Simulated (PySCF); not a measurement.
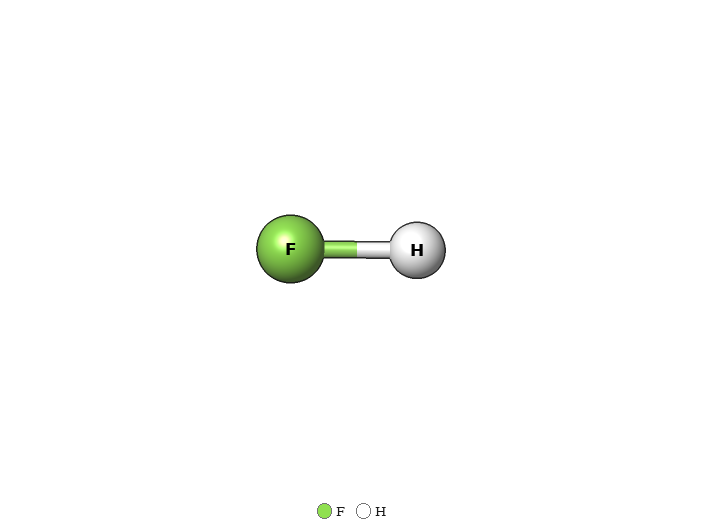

Simulated data, not a measurement (program: PySCF).

> Count the atoms of each element.

HF, 2 atoms: 1 hydrogen and 1 fluorine.

> Count the bonded pairs by element.

1 F–H. Sticks follow a distance rule.

> What is the point group of this geometry?

C∞v.

Run time: the PBE0-D4/def2-TZVP relaxation behind this (2 atoms in its input) took 6.3 s of wall time on 4 threads of Intel Xeon at 2.5 GHz. The host was shared with other jobs.
